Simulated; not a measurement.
## Electronic structure of CH$_{2}$Cl$_{2}$Si in real space

Input file:

```
crystal:
  periodic: [false, false, false]
  atoms:
    - {symbol: Cl, position_ang: [0.793699, -0.441781, -2.101062]}
    - {symbol: C, position_ang: [0.805157, -0.200154, -0.403640]}
    - {symbol: Si, position_ang: [-0.537803, 0.177022, 0.571627]}
    - {symbol: Cl, position_ang: [-2.410004, 0.404201, -0.149851]}
    - {symbol: H, position_ang: [1.781265, -0.306408, 0.057563]}
    - {symbol: H, position_ang: [-0.432315, 0.367119, 2.025364]}
basis:
  gaussian: {orbitals: def2-TZVPP}
hamiltonian: {xc: pbe0, dispersion: d4}
output: {orbitals: {seedname: orbitals}}
```

Launched as:

```sh
dft run in.yaml --threads 2 --pin off --events-out ev --progress --plain --max-ram 4352MiB
```

Geometry: PBE0-D4/def2-TZVP.

The calculation used an electronic-structure code, RKS PBE0-D4/def2-TZVPP.

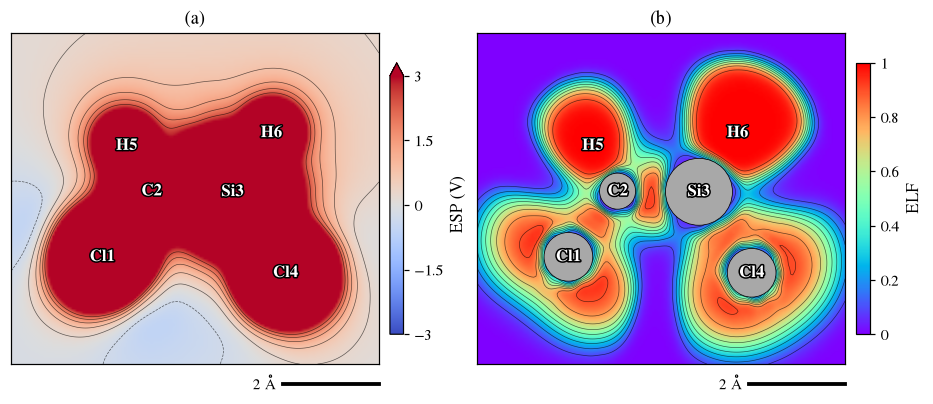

Figure 1. (a) electrostatic potential; (b) ELF on the molecular plane. Grey discs cover the atomic cores in the ELF map.

**What do the fields say about this system?**

Atoms in the plane: Cl, C, Si and H.
C–Si (1.70 Å): the ELF peaks at about 0.90 between the atoms (localised, covalent bonding).
C–Cl (1.71 Å): the ELF peaks at about 0.90 between the atoms, as expected for localised, covalent bonding.
Si–Cl (2.02 Å): the ELF peaks at about 0.85 between the atoms (a shared but strongly polarised pair).
C–H (1.08 Å): the ELF climbs to about 1 towards the hydrogen, as it does in any bond to H; an ordinary covalent bond to hydrogen.
Si–H (1.47 Å): the ELF climbs to about 1 towards the hydrogen.
The ELF also peaks beside Cl4 and Cl1, away from the bonds: lone-pair regions.
In this plane, outside the dense part of the molecule, the potential is most negative (−0.6 V) near Cl1.

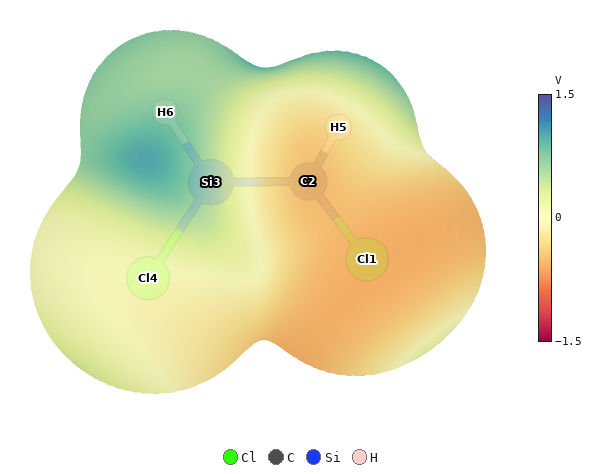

Figure 2. The electrostatic potential painted on the density surface at 0.001 e/bohr³, seen across its widest extent; the colour scale runs from red (negative) to blue (positive).

**Describe the electrostatic potential map.**

The most negative region (about −0.6 V, or −14 kcal/mol for a unit charge) lies over Cl1, the most positive (about +1.0 V, or +23 kcal/mol for a unit charge) over Si3. Cl1 shows a σ-hole: about +0.2 V at the tip opposite its bond, against about −0.5 V, or −12 kcal/mol for a unit charge on its flanks. Cl4 shows a σ-hole: about +0.4 V, or +9 kcal/mol for a unit charge at the tip opposite its bond, against about −0.1 V on its flanks.

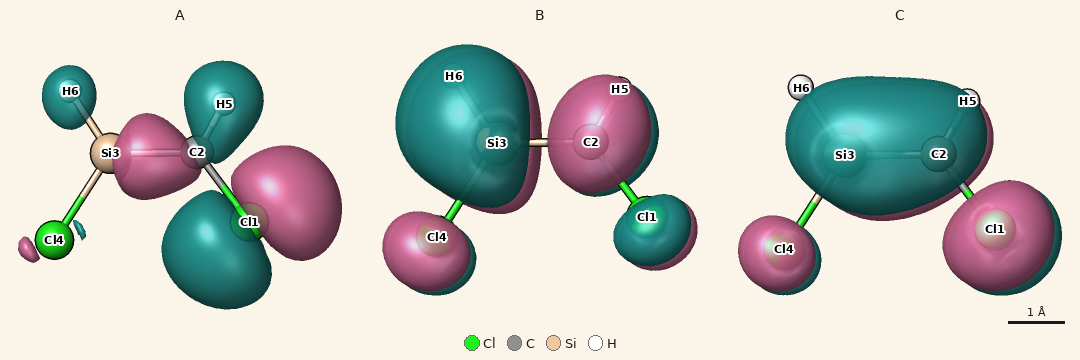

Figure 3. Three frontier orbitals at ±0.08 Å⁻³ᐟ² (teal and pink are the two phases), in no order.

**Order the three orbitals by energy and name them.**

A is the HOMO−1 (−8.56 eV). By Hirshfeld shares it lies mainly on Cl1 (about 75 %), C2 (about 10 %) and Si3 (about 5 %); it is symmetric in the molecular plane (an in-plane orbital: σ, lone-pair or in-plane π type); largely a lone pair of Cl1. C is the HOMO (−6.38 eV). It lies mainly on C2 (about 35 %), Si3 (about 30 %) and Cl1 (about 25 %); it changes sign across the molecular plane (π type); π-bonding across C2–Si3; π-antibonding (a node) across Cl1–C2. B is the LUMO (−1.39 eV). By Hirshfeld shares it lies mainly on Si3 (about 50 %), C2 (about 25 %), Cl4 (about 10 %) and Cl1 (about 5 %); it changes sign across the molecular plane (π type); π-antibonding (a node) across Cl1–C2 and C2–Si3.

**What is the HOMO–LUMO gap?**

4.99 eV between the orbital energies.

Time and hardware: the PBE0-D4/def2-TZVPP run behind this (6 atoms in its input) needed 3.2 s of wall time on 2 threads of Intel Xeon Platinum 8259CL. The host was shared with other jobs. The program was a development build.
